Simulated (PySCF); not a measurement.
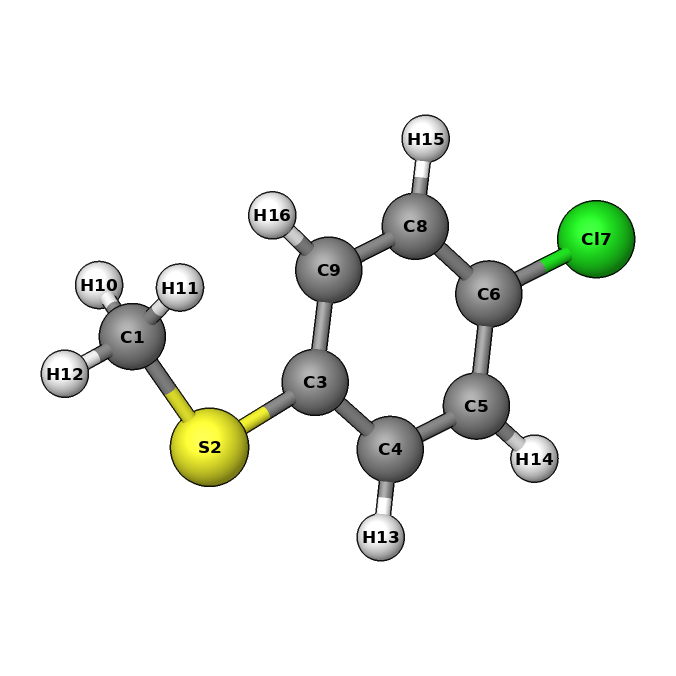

Every bond is drawn as one stick. The computed structure is the end point of a PBE0-D3(BJ)/def2-SVP optimisation. No frequency run is at hand to confirm it as a minimum. Level of theory: PBE0/pcSseg-1 in methanol (IEF-PCM) (PySCF 2.14.0).

List the Mayer bond orders of C1–S2, S2–C3, C3–C4, C3–C9, C4–C5, C5–C6, C6–Cl7, C6–C8, C8–C9 (bonds between heavy atoms, one of each equivalent set).

| bond | Mayer order | length (Å) |
| --- | --- | --- |
| C1–S2 | 1.00 | 1.797 |
| S2–C3 | 1.07 | 1.761 |
| C3–C4 | 1.34 | 1.404 |
| C3–C9 | 1.33 | 1.399 |
| C4–C5 | 1.48 | 1.388 |
| C5–C6 | 1.33 | 1.396 |
| C6–Cl7 | 1.06 | 1.733 |
| C6–C8 | 1.35 | 1.391 |
| C8–C9 | 1.45 | 1.394 |

The PBE0/pcSseg-1 NMR shielding run behind this (16 atoms in its input) took 52 s of wall time on one thread (processor not recorded).
